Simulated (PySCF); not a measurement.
**CH4NOSi (doublet): density, localisation and related maps**

```tsv
atom	x (Å)	y (Å)	z (Å)
N	1.7859	0.8424	0.7764
C	1.4800	-0.0935	0.0497
O	0.3131	-0.5451	-0.3875
Si	-1.1961	0.0479	-0.0674
H	2.3078	-0.7183	-0.3501
H	-1.2932	1.4201	-0.5529
H	-1.4536	-0.0191	1.3672
H	-1.9348	-0.9251	-0.8599
```

Geometry: GFN2-xTB.

Computed with UKS B3LYP, pcH-1 on C H N O Si, non-relativistic, mean-field spin-orbit, GIAO (PySCF 2.14.0, density-fitted response routines).

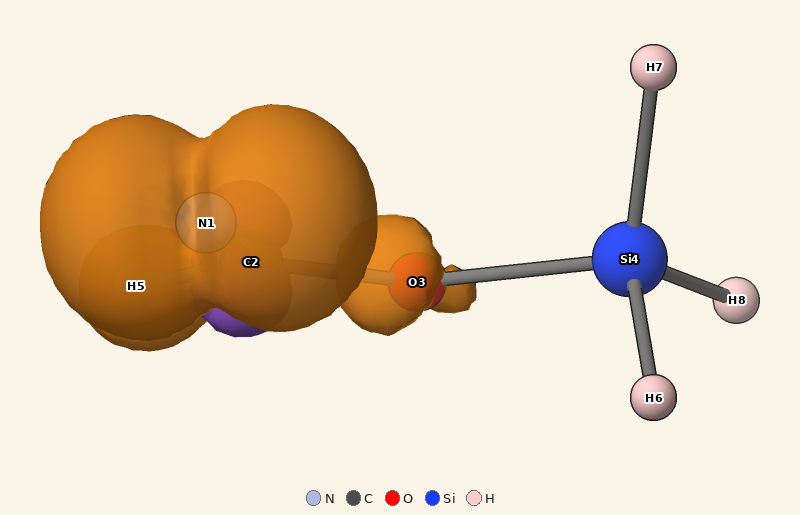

Figure 1. Isosurfaces of the spin density at +0.05 (orange) and −0.05 e/Å³ (purple), seen from one side.

Question: Describe the spin distribution.

Answer: The unpaired spin (1 electron) lies mostly on N1 (about 0.8), in electrons by Hirshfeld's partition.

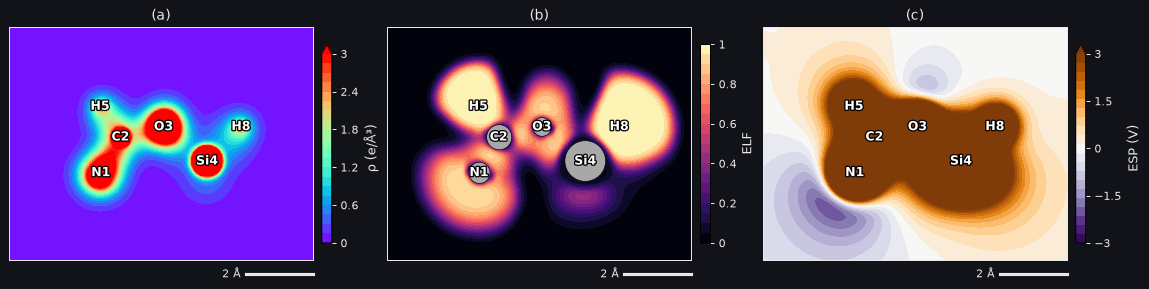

Figure 2. (a) electron density; (b) electron localisation function; (c) molecular electrostatic potential on the plane of atoms N1, C2 and O3. Grey discs cover the atomic cores in the ELF map.

Question: What does the map show?

Answer: The section cuts through N, C, O, Si and H sites. C–N (1.22 Å): ρ at the midpoint is about 3.2 e/Å³; the ELF peaks at about 0.90 between the atoms: a multiple bond. C–O (1.33 Å): ρ at the midpoint is about 2.4 e/Å³; the ELF peaks at about 0.85 between the atoms; a shared but strongly polarised pair. Si–O (1.65 Å): ρ at the midpoint is about 1.1 e/Å³; the ELF peaks at about 0.90 between the atoms, as expected for a shared but strongly polarised pair. C–H (1.11 Å): the density is about 2 e/Å³ at the midpoint; the ELF climbs to about 1 towards the hydrogen, as it does in any bond to H; a covalent bond by its length. Si–H (1.46 Å): the density is about 0.85 e/Å³ at the midpoint; the ELF climbs to about 1 towards the hydrogen. The ELF also peaks beside N1 and O3, away from the bonds: non-bonding electrons, paired or unpaired. In this plane, outside the dense part of the molecule, the potential is most negative (−2.0 V) near N1.

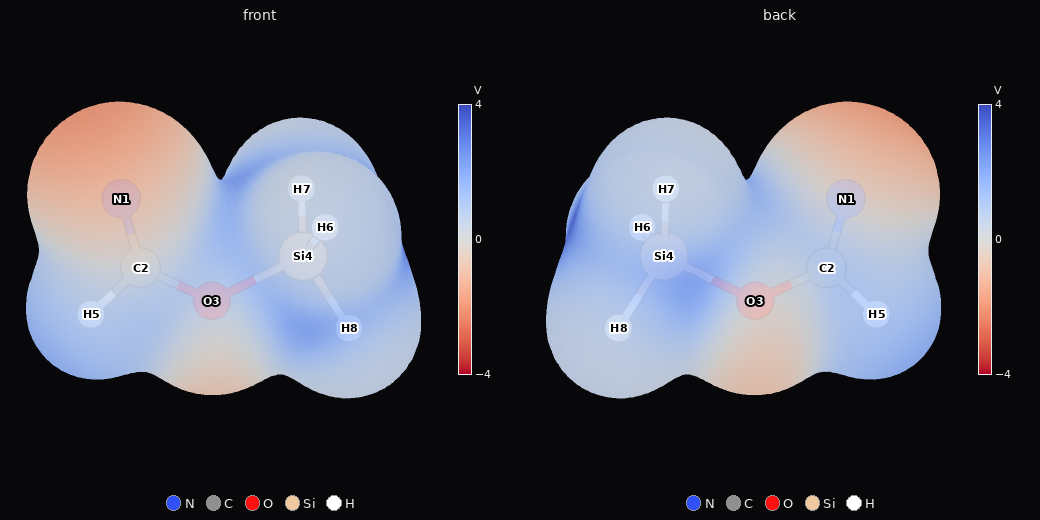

Figure 3. The electrostatic potential painted on the density surface at 0.004 e/bohr³, seen from the front and from behind; red is negative and blue positive.

Question: Describe the electrostatic potential map.

Answer: The most negative region (about −1.9 V) lies over N1, the most positive (about +3.2 V) over Si4. N1 is a likely acceptor of a hydrogen bond.

Timing: the PySCF run behind this (8 atoms in its input) took 21 s (wall time) on one thread of Arm Neoverse N1, with a peak memory of 0.58 GiB. The host was shared with other jobs.
